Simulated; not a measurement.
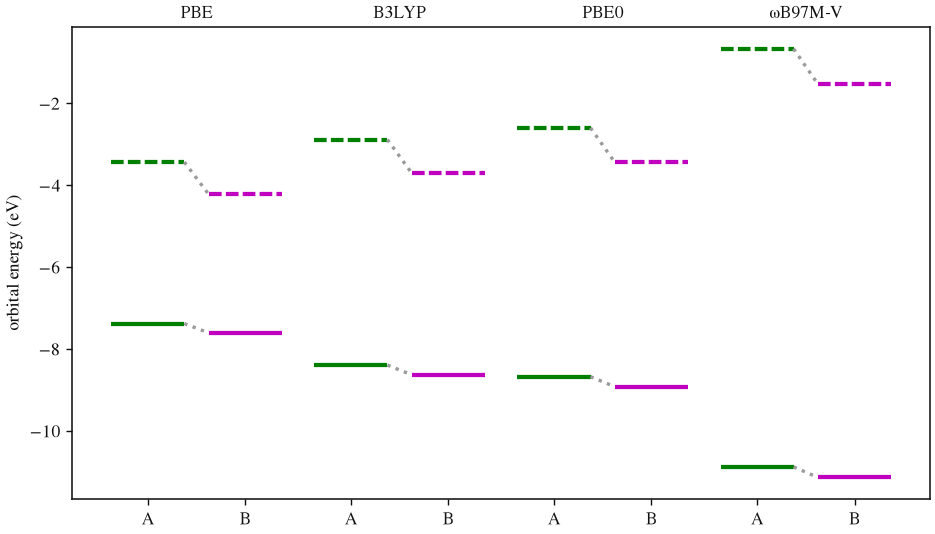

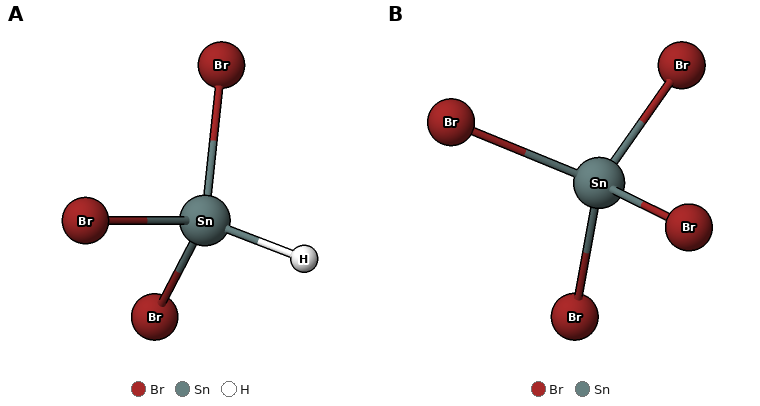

One change: A, SnHBr₃ (SMILES [Br][SnH]([Br])[Br]), becomes B, SnBr₄ (SMILES [Br][Sn]([Br])([Br])[Br]). H on Sn is replaced by Br. HOMO (solid) and LUMO (dashed) computed in def2-TZVPP at PBE0-D4/def2-TZVP geometries, both minima by their frequencies, gas phase.

**What does the change do to HOMO and LUMO?**

PBE: the HOMO falls by 0.23 eV, the LUMO falls by 0.79 eV, and the separation goes from 3.95 to 3.38 eV. B3LYP: the HOMO falls by 0.24 eV, the LUMO falls by 0.82 eV, and the separation goes from 5.51 to 4.92 eV. PBE0: the HOMO falls by 0.25 eV, the LUMO falls by 0.85 eV, and the separation goes from 6.08 to 5.48 eV. ωB97M-V: the HOMO falls by 0.26 eV, the LUMO falls by 0.87 eV, and the separation goes from 10.21 to 9.60 eV.

**Do the functionals agree on the effect?**

They agree on the direction for both levels; the HOMO shift lies between −0.26 and −0.23 eV and the LUMO shift between −0.87 and −0.79 eV, while the separations themselves differ by up to 6.3 eV between functionals.

Note: core potentials past krypton; spin-orbit coupling is left out, and with Sn it can shift these values.
